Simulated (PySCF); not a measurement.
## Run report: C$_{2}$H$_{6}$O$_{3}$Si, geometry relaxation

C$_{2}$H$_{6}$O$_{3}$Si, SMILES O=CCO[SiH2]O, computed with PBE0-D3(BJ)/def2-SVP geometry optimisation, gas phase (PySCF 2.14.0).

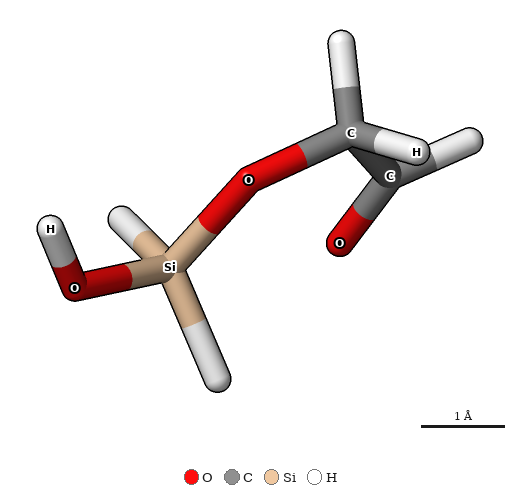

The structure as given in the input (stick view, seen at a tilt). Bond lengths as drawn: C–C 1.49 Å, C–H 1.08 to 1.12 Å, C–O 1.19 to 1.43 Å, H–O 0.96 Å, H–Si 1.44 to 1.47 Å and O–Si 1.62 Å.

## Input file
```
{"job": {"xc": "PBE0", "basis": "def2-SVP", "d3": "d3bj", "grid": 1, "shake": 0.01, "kind": "geom"}, "charge": 0, "multiplicity": 1}
O     -1.021580     1.594950    -0.224250
C     -1.707080     0.645810     0.002880
C     -1.154170    -0.720680     0.227770
O      0.269560    -0.782390     0.174970
Si     1.323740     0.394710    -0.164040
O      2.730650    -0.377560     0.044440
H     -2.794560     0.688060     0.068500
H     -1.558380    -1.387310    -0.520880
H     -1.481220    -1.057570     1.243040
H      1.196220     0.834970    -1.531230
H      1.407710     1.435810     0.865760
H      2.828800    -1.297060    -0.196000
```

The first line tells a small driver script what to run in PySCF; the rest is the geometry in Å.

Hardware: 1 CPU thread, shared host.

Launched with:
```bash
OMP_NUM_THREADS=1 python <driver script> task.json out
```

## Log
```
step   0  E = -594.26048558  max force = 0.063672
step   1  E = -594.26990273  max force = 0.006840
step   2  E = -594.27031572  max force = 0.005733
step   3  E = -594.27047631  max force = 0.005331
step   4  E = -594.27047275  max force = 0.003766
step   5  E = -594.27069227  max force = 0.001015
step   6  E = -594.27074467  max force = 0.000690
step   7  E = -594.27077902  max force = 0.000449
step   8  E = -594.27084273  max force = 0.001571
step   9  E = -594.27086592  max force = 0.001401
step  10  E = -594.27087938  max force = 0.000945
step  11  E = -594.27087845  max force = 0.000325
optimisation converged
```

## Trajectory as extended XYZ (Å, eV, eV/Å), 12 frames, from step=0 to step=11
```
12
Properties=species:S:1:pos:R:3:forces:R:3 step=0 energy=-16170.65147
O    -1.0216    1.5950   -0.2243    0.4126   0.7704  -0.1863
C    -1.7071    0.6458    0.0029    0.2728  -0.9048   0.1370
C    -1.1542   -0.7207    0.2278    2.1415   0.0443   0.9412
O     0.2696   -0.7824    0.1750   -3.2741  -1.2035   0.4087
Si    1.3237    0.3947   -0.1640    0.7441   1.3371   0.3561
O     2.7306   -0.3776    0.0444    1.5903  -0.4767   0.2012
H    -2.7946    0.6881    0.0685   -0.9597   0.2987   0.0066
H    -1.5584   -1.3873   -0.5209   -0.5577  -0.5890  -0.4472
H    -1.4812   -1.0576    1.2430   -0.1149   0.0018  -0.4475
H     1.1962    0.8350   -1.5312   -0.1205   0.4259  -0.9165
H     1.4077    1.4358    0.8658   -0.0785   0.4524   0.0891
H     2.8288   -1.2971   -0.1960   -0.0557  -0.1567  -0.1424
12
Properties=species:S:1:pos:R:3:forces:R:3 step=1 energy=-16170.90772
O    -1.0679    1.5595   -0.3082   -0.0789  -0.0716   0.0405
C    -1.7420    0.5742   -0.1466    0.0332   0.1752   0.0511
C    -1.1360   -0.7647    0.1502   -0.1964  -0.1921  -0.2240
O     0.2196   -0.7392    0.3669    0.3042   0.3517  -0.1768
Si    1.3851    0.4568    0.0128   -0.3497  -0.3339  -0.1291
O     2.8256   -0.3347    0.2624   -0.1309   0.1592   0.1653
H    -2.8632    0.6198   -0.1891    0.1530  -0.0616  -0.0821
H    -1.4304   -1.4457   -0.6931    0.1380   0.2113   0.1985
H    -1.6831   -1.1652    1.0257    0.0662  -0.0636   0.1125
H     1.2888    0.8870   -1.4147   -0.0031  -0.0800   0.0596
H     1.3728    1.5944    0.9596    0.0773  -0.0282   0.0494
H     2.8704   -1.2465   -0.0335   -0.0129  -0.0665  -0.0650
12
Properties=species:S:1:pos:R:3:forces:R:3 step=2 energy=-16170.91896
O    -1.0905    1.5920   -0.2006    0.0962  -0.1573  -0.0466
C    -1.7406    0.5841   -0.0978   -0.1995   0.0782  -0.0136
C    -1.1313   -0.7655    0.1363   -0.0705  -0.0264  -0.0706
O     0.2232   -0.7356    0.3386    0.2948   0.2045  -0.0786
Si    1.3736    0.4534   -0.0314   -0.1284  -0.1338   0.2293
O     2.8035   -0.3170    0.3069    0.0161  -0.0023   0.0382
H    -2.8561    0.6067   -0.1761   -0.0097  -0.0207  -0.0097
H    -1.4128   -1.4032   -0.7330   -0.0262   0.0602   0.0227
H    -1.6589   -1.2173    1.0020    0.0441   0.0152   0.0070
H     1.3158    0.8184   -1.4748   -0.0938  -0.0170  -0.0231
H     1.3521    1.6184    0.8821    0.0708  -0.0022  -0.0174
H     2.8614   -1.2387    0.0401    0.0062   0.0017  -0.0376
12
Properties=species:S:1:pos:R:3:forces:R:3 step=3 energy=-16170.92333
O    -1.0522    1.5474   -0.2487   -0.1294   0.2672  -0.0037
C    -1.7454    0.5730   -0.1200    0.2741  -0.1700  -0.0794
C    -1.1307   -0.7666    0.1497   -0.1188  -0.1485   0.1990
O     0.2250   -0.7233    0.3507   -0.0099   0.0348   0.0007
Si    1.3625    0.4671   -0.0071   -0.0635   0.0192   0.0671
O     2.7922   -0.3159    0.2941    0.1090  -0.0925   0.0189
H    -2.8555    0.6055   -0.2307   -0.0303   0.0683   0.0320
H    -1.4038   -1.4130   -0.7079   -0.0610  -0.0935  -0.0960
H    -1.6460   -1.2115    1.0275    0.0097   0.0198  -0.0573
H     1.2653    0.8511   -1.4417    0.0107   0.0089  -0.0454
H     1.3863    1.6110    0.9322   -0.0018   0.0329  -0.0187
H     2.8417   -1.2288   -0.0058    0.0111   0.0535  -0.0173
12
Properties=species:S:1:pos:R:3:forces:R:3 step=4 energy=-16170.92323
O    -1.0951    1.5735   -0.2992    0.1296  -0.1288   0.1065
C    -1.7404    0.5693   -0.1469   -0.1937   0.0437  -0.0350
C    -1.1298   -0.7671    0.1560    0.1001   0.1089   0.0653
O     0.2269   -0.7216    0.3647   -0.0006   0.0371   0.0032
Si    1.3697    0.4668    0.0173    0.0288  -0.0773  -0.0957
O     2.8028   -0.3265    0.2834    0.0354  -0.0188   0.0544
H    -2.8529    0.5818   -0.2447   -0.0576  -0.0259  -0.0078
H    -1.4053   -1.4306   -0.6910   -0.0012  -0.0364  -0.0375
H    -1.6504   -1.1918    1.0389   -0.0203   0.0409  -0.0245
H     1.2539    0.8716   -1.4123    0.0280   0.0038  -0.0011
H     1.4123    1.6007    0.9681   -0.0562   0.0227  -0.0018
H     2.8479   -1.2304   -0.0419    0.0077   0.0301  -0.0260
12
Properties=species:S:1:pos:R:3:forces:R:3 step=5 energy=-16170.92921
O    -1.0814    1.5648   -0.2699    0.0105  -0.0267   0.0288
C    -1.7446    0.5694   -0.1375   -0.0255   0.0219   0.0001
C    -1.1325   -0.7690    0.1518    0.0374   0.0085  -0.0171
O     0.2246   -0.7232    0.3603   -0.0144   0.0375  -0.0094
Si    1.3692    0.4639    0.0074   -0.0158  -0.0422  -0.0238
O     2.8061   -0.3184    0.2913   -0.0108   0.0021   0.0522
H    -2.8582    0.5927   -0.2357    0.0018  -0.0092  -0.0101
H    -1.4069   -1.4301   -0.7002    0.0076   0.0023   0.0125
H    -1.6563   -1.1965    1.0304    0.0021   0.0020   0.0100
H     1.2663    0.8585   -1.4264    0.0091  -0.0075  -0.0011
H     1.3930    1.6071    0.9486   -0.0143   0.0060  -0.0088
H     2.8603   -1.2235   -0.0279    0.0125   0.0053  -0.0332
12
Properties=species:S:1:pos:R:3:forces:R:3 step=6 energy=-16170.93063
O    -1.0824    1.5641   -0.2521   -0.0029   0.0003  -0.0028
C    -1.7471    0.5682   -0.1323    0.0002  -0.0003  -0.0008
C    -1.1324   -0.7711    0.1480    0.0086  -0.0024   0.0005
O     0.2236   -0.7227    0.3575   -0.0020   0.0111  -0.0036
Si    1.3670    0.4632    0.0034    0.0045  -0.0061   0.0098
O     2.8049   -0.3108    0.3058   -0.0149  -0.0093   0.0355
H    -2.8600    0.5910   -0.2359   -0.0015  -0.0019  -0.0027
H    -1.4045   -1.4288   -0.7067   -0.0018  -0.0042   0.0015
H    -1.6542   -1.2039    1.0254   -0.0038   0.0002   0.0019
H     1.2743    0.8449   -1.4347   -0.0044  -0.0048  -0.0051
H     1.3792    1.6144    0.9345    0.0036   0.0039  -0.0074
H     2.8712   -1.2128   -0.0205    0.0144   0.0135  -0.0267
12
Properties=species:S:1:pos:R:3:forces:R:3 step=7 energy=-16170.93157
O    -1.0882    1.5612   -0.2494   -0.0109   0.0141  -0.0177
C    -1.7512    0.5635   -0.1356    0.0206  -0.0093   0.0030
C    -1.1328   -0.7738    0.1467   -0.0023  -0.0029   0.0046
O     0.2224   -0.7209    0.3595   -0.0144  -0.0118   0.0038
Si    1.3656    0.4637    0.0070    0.0200   0.0200   0.0118
O     2.8052   -0.3025    0.3217   -0.0218  -0.0128   0.0231
H    -2.8635    0.5828   -0.2460   -0.0014  -0.0005   0.0006
H    -1.4009   -1.4338   -0.7074   -0.0023  -0.0066  -0.0016
H    -1.6552   -1.2067    1.0238   -0.0032  -0.0015  -0.0011
H     1.2797    0.8377   -1.4340   -0.0076  -0.0056  -0.0031
H     1.3699    1.6199    0.9316    0.0075   0.0016  -0.0031
H     2.8884   -1.1953   -0.0257    0.0159   0.0154  -0.0202
12
Properties=species:S:1:pos:R:3:forces:R:3 step=8 energy=-16170.93330
O    -1.1071    1.5489   -0.2625   -0.0193   0.0267  -0.0344
C    -1.7619    0.5452   -0.1559    0.0335  -0.0251  -0.0006
C    -1.1345   -0.7842    0.1452   -0.0231   0.0061   0.0104
O     0.2173   -0.7174    0.3709   -0.0192  -0.0649   0.0247
Si    1.3596    0.4656    0.0261    0.0468   0.0808   0.0023
O     2.8057   -0.2756    0.3716   -0.0348  -0.0134  -0.0170
H    -2.8724    0.5515   -0.2865    0.0014   0.0036   0.0082
H    -1.3888   -1.4572   -0.7026   -0.0022  -0.0045  -0.0044
H    -1.6620   -1.2100    1.0230   -0.0039  -0.0062  -0.0043
H     1.2915    0.8229   -1.4211   -0.0013  -0.0114   0.0027
H     1.3394    1.6317    0.9371    0.0082  -0.0055   0.0109
H     2.9528   -1.1258   -0.0530    0.0140   0.0138   0.0015
12
Properties=species:S:1:pos:R:3:forces:R:3 step=9 energy=-16170.93393
O    -1.1201    1.5394   -0.2852   -0.0081   0.0203  -0.0289
C    -1.7677    0.5317   -0.1731    0.0270  -0.0221   0.0039
C    -1.1349   -0.7908    0.1468   -0.0213   0.0082   0.0087
O     0.2153   -0.7164    0.3800   -0.0190  -0.0580   0.0204
Si    1.3560    0.4693    0.0401    0.0384   0.0721  -0.0060
O     2.8058   -0.2600    0.3942   -0.0278  -0.0087  -0.0213
H    -2.8775    0.5288   -0.3111    0.0032   0.0012   0.0056
H    -1.3813   -1.4748   -0.6946    0.0010  -0.0020  -0.0027
H    -1.6667   -1.2090    1.0258   -0.0002  -0.0051  -0.0041
H     1.2976    0.8225   -1.4086    0.0000  -0.0089   0.0031
H     1.3227    1.6350    0.9511   -0.0003  -0.0064   0.0118
H     2.9904   -1.0799   -0.0731    0.0070   0.0095   0.0096
12
Properties=species:S:1:pos:R:3:forces:R:3 step=10 energy=-16170.93430
O    -1.1216    1.5217   -0.3236   -0.0048   0.0076  -0.0048
C    -1.7666    0.5141   -0.1956   -0.0115  -0.0196  -0.0084
C    -1.1340   -0.8014    0.1505   -0.0122   0.0144   0.0111
O     0.2140   -0.7197    0.3913    0.0080  -0.0448   0.0071
Si    1.3472    0.4763    0.0566    0.0055   0.0486  -0.0137
O     2.8028   -0.2377    0.4141    0.0002  -0.0016  -0.0053
H    -2.8757    0.5055   -0.3393    0.0041   0.0060   0.0014
H    -1.3729   -1.4987   -0.6824    0.0012   0.0008  -0.0017
H    -1.6719   -1.2078    1.0314    0.0011  -0.0011  -0.0026
H     1.2967    0.8299   -1.3918    0.0104  -0.0064   0.0003
H     1.2936    1.6355    0.9752    0.0007  -0.0038   0.0066
H     3.0280   -1.0220   -0.0941   -0.0026  -0.0001   0.0100
12
Properties=species:S:1:pos:R:3:forces:R:3 step=11 energy=-16170.93427
O    -1.1297    1.5188   -0.3356    0.0115  -0.0028   0.0016
C    -1.7697    0.5088   -0.2012   -0.0018  -0.0024   0.0008
C    -1.1323   -0.8031    0.1496   -0.0019   0.0044   0.0080
O     0.2161   -0.7193    0.3911   -0.0049  -0.0007  -0.0167
Si    1.3473    0.4814    0.0587   -0.0071  -0.0021  -0.0017
O     2.8019   -0.2322    0.4197    0.0122   0.0082   0.0058
H    -2.8791    0.4964   -0.3413    0.0010  -0.0043  -0.0032
H    -1.3696   -1.5028   -0.6818    0.0042   0.0006   0.0011
H    -1.6699   -1.2091    1.0309    0.0010   0.0004   0.0000
H     1.3046    0.8344   -1.3899   -0.0030   0.0008   0.0011
H     1.2892    1.6377    0.9806   -0.0069   0.0016  -0.0020
H     3.0307   -1.0152   -0.0886   -0.0045  -0.0037   0.0051
```

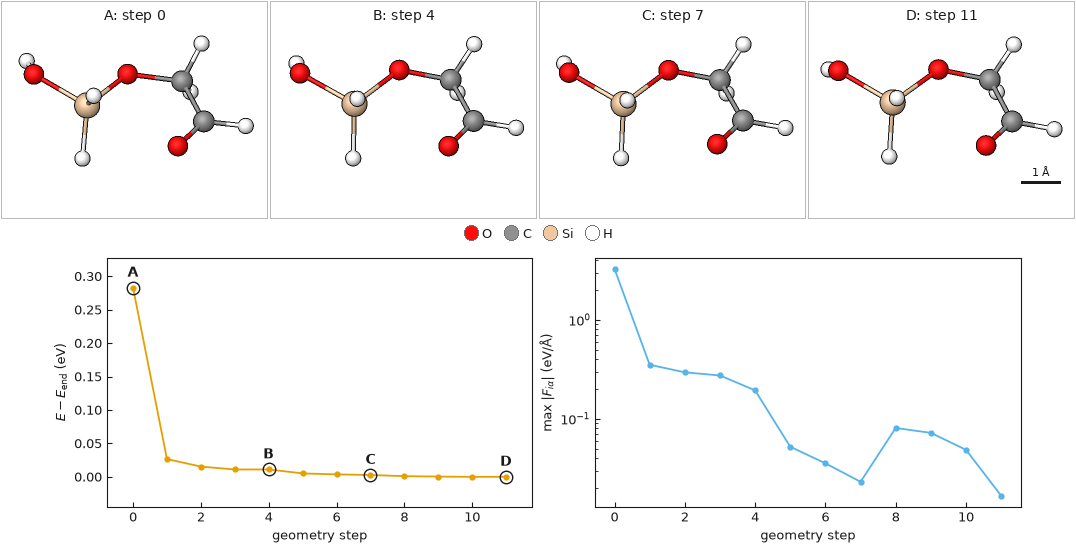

Frames of the relaxation (ball-and-stick view, seen at a tilt) above the curves, on which the letters mark them (steps are counted from 0).

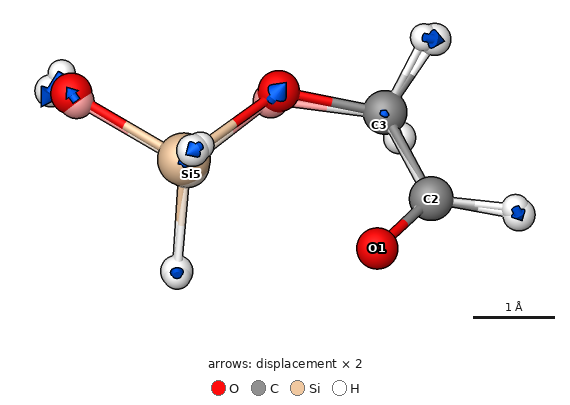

Start (faint) and end (solid) with the displacements as blue arrows, magnified 2 times (ball-and-stick view, seen at a tilt). The two geometries are laid on each other by the best rigid fit. H12 moves most after the best rigid fit: 0.26 Å. By element the largest moves are H 0.26 Å, O 0.20 Å, Si 0.09 Å, C 0.04 Å. Distances before and after: O4–Si5 1.616 → 1.683 Å, C3–O4 1.426 → 1.372 Å, Si5–H10 1.442 → 1.492 Å, Si5–O6 1.618 → 1.660 Å. Among the angles that change: Si5–O6–H12 121.1° → 116.3°, H8–C3–H9 109.5° → 105.1°, O4–C3–H8 108.7° → 112.3°. After 11 geometry steps the energy has fallen by 0.283 eV. Largest force component: 3.3 eV/Å at the start, 0.017 eV/Å at the end. (Atoms are counted from 1 in the order of the input.)

## Results in brief

| quantity | value |
| --- | --- |
| outcome | converged |
| total energy | −594.270878 hartree |
| dipole moment | 3.81 D |
| point group | C1 |
| wall time | 60 s |
| peak memory | 0.51 GiB |

Hardware: one thread of Arm Neoverse V1. The machine was shared with other jobs.
